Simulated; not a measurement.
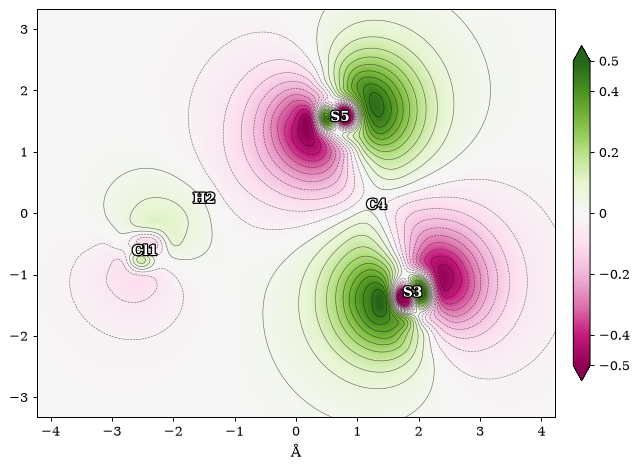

HCl···CS2 (SMILES Cl.S=C=S). The HOMO−1 on the molecular plane (values in Å⁻³ᐟ²; the overall sign is arbitrary).

Geometry: PBE0-D4/def2-TZVP.

Level of theory: RKS PBE0-D4/def2-TZVPPD.

The calculation's input:

```
crystal:
  periodic: [false, false, false]
  atoms:
    - {symbol: Cl, position_ang: [-0.393645, 0.118533, -2.500414]}
    - {symbol: H, position_ang: [0.350005, -0.050294, -1.465945]}
    - {symbol: S, position_ang: [-1.430962, 0.268330, 1.788811]}
    - {symbol: C, position_ang: [0.011944, -0.022309, 1.326050]}
    - {symbol: S, position_ang: [1.462559, -0.314359, 0.851399]}
basis:
  gaussian: {orbitals: "def2-TZVPPD.json"}
hamiltonian: {xc: pbe0, dispersion: d4}
output: {orbitals: {seedname: orbitals}}
```

Launched as:

```sh
dft run in.yaml --threads 4 --pin off --events-out ev --progress --plain --max-ram 9574MiB
```

Q: Where does this orbital lie, and at what energy?

A: Its weight (Hirshfeld) is mainly on S3 (about 45 %), S5 (about 45 %) and C4 (about 10 %); it is symmetric in the molecular plane (an in-plane orbital: σ, lone-pair or in-plane π type); largely a combination of lone pairs on S3 and S5. Its energy is −8.22 eV.

Time and hardware: the PBE0-D4/def2-TZVPPD run behind this (5 atoms in its input) took 2.5 s (wall time) on 4 threads of Arm Neoverse V2. The host was shared with other jobs. The program was a development build.
